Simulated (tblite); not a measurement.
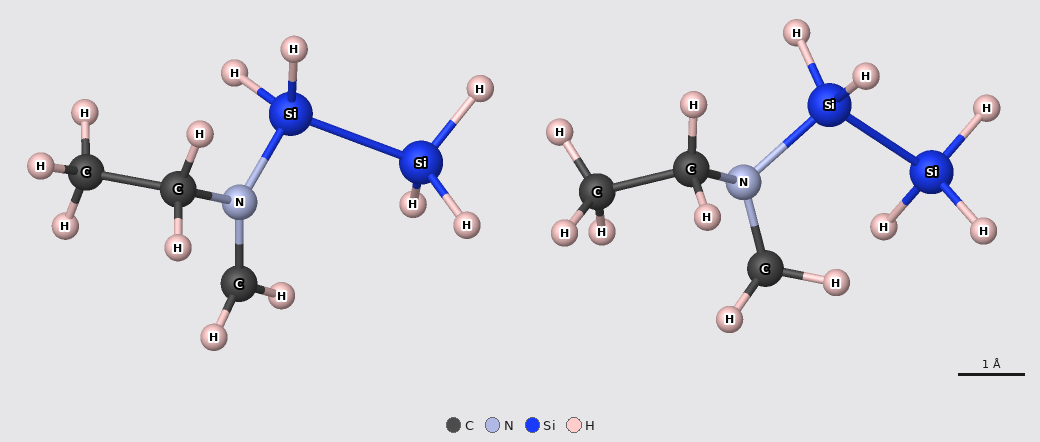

Two geometries of C3H12NSi2 (multiplicity 2), drawn at one scale. One is the start of a relaxation, the other its converged end. Style: ball-and-stick. Shown at a tilt.

Computed with GFN2-xTB geometry optimisation, gas phase (tblite). 

Q: Which one is relaxed?

A: The left one is the relaxed one. The atom that moves furthest after the best rigid fit is an H atom (1.04 Å). Largest moves by element: H 1.04 Å, N 0.49 Å, Si 0.42 Å, C 0.40 Å. Among the contacts that change: Si–Si 2.248 → 2.304 Å, C–H 1.144 → 1.096 Å, C–N 1.412 → 1.369 Å, N–Si 1.783 → 1.743 Å. Bond angles that change, for instance: N–Si–H 113.2° → 102.5°, H–C–H 109.5° → 119.9°, N–C–H 117.5° → 108.5°. Among other motions, groups turn about Si–Si by about 40°, C–C by about 35°. The energy falls by 1.072 eV in 168 geometry steps.

Run time: the GFN2-xTB geometry optimisation behind this (18 atoms in its input) took 1.3 s of wall time on one thread of Arm Neoverse V1, with a peak memory of 0.18 GiB. The host was shared with other jobs.
